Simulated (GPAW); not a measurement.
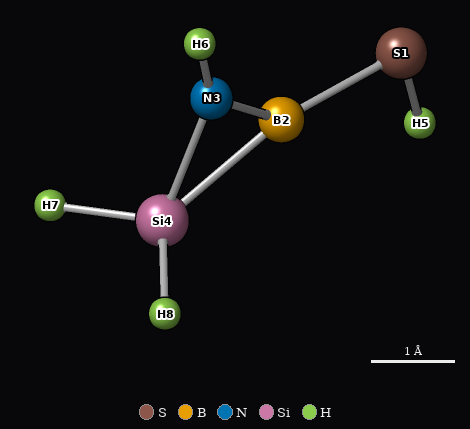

The structure as given in the input (ball-and-stick view, seen at a tilt; atoms are numbered from 1 in the order of the input).

## BSiNH₄S: atomisation calculation

- system: BSiNH₄S, SMILES SB1N[SiH2]1
- method: LDA (PW92)/plane waves, scalar-relativistic datasets (GPAW 26.7.0)

The run did not end well. The geometry comes from this level: GFN2-xTB.

### Input (atomise.py)
```python
from ase import Atoms
from gpaw import GPAW, PW

# Set up the molecule
mol = Atoms(["S", "B", "N", "Si", "H", "H", "H", "H"],
    positions=[[  0.111640,   2.391200,  -0.603860],
               [  0.052400,   0.660210,  -0.143690],
               [  0.733090,  -0.123310,   0.768650],
               [ -0.420750,  -1.191290,  -0.063710],
               [ -0.837550,   2.356930,  -1.535130],
               [  1.454930,  -0.060600,   1.466860],
               [ -1.372910,  -1.770630,   0.883240],
               [  0.279140,  -2.262520,  -0.772370]])
mol.center(vacuum=4.5)

# Ground state
gpaw_calc = GPAW(mode=PW(300), symmetry="off", maxiter=100, xc="LDA", txt="bh4nssi.txt")
mol.calc = gpaw_calc

e = mol.get_potential_energy()
e_mol = {"LDA": e}

# Spin-polarised atoms
e_atom = {}
for symbol in sorted(set(mol.symbols)):
    atom = Atoms(symbol, cell=mol.cell, pbc=mol.pbc)
    atom.center()
    atom.calc = GPAW(mode={"name": "pw", "ecut": 300},
                     maxiter=150,
                     xc="LDA",
                     hund=True,
                     symmetry="off",
                     txt=f'{symbol}_atom.txt')
    e = atom.get_potential_energy()
    e_atom[symbol] = {"LDA": e}

atomisation = {xc: sum(e_atom[x][xc] for x in mol.symbols) - e_mol[xc] for xc in e_mol}
for xc, de in atomisation.items():
    print(f'{xc:32} {de:9.3f} eV')
```

Machine: 1 thread of Arm Neoverse V2, 24 GiB of memory available, shared host.

Launch command:
```bash
python3 atomise.py
```

### Log
```
gpaw.KohnShamConvergenceError
```

### What the run reported

- outcome: not converged
- wall time: 85 s
- peak memory: 0.82 GiB

The run did not converge. Its last values are not results.
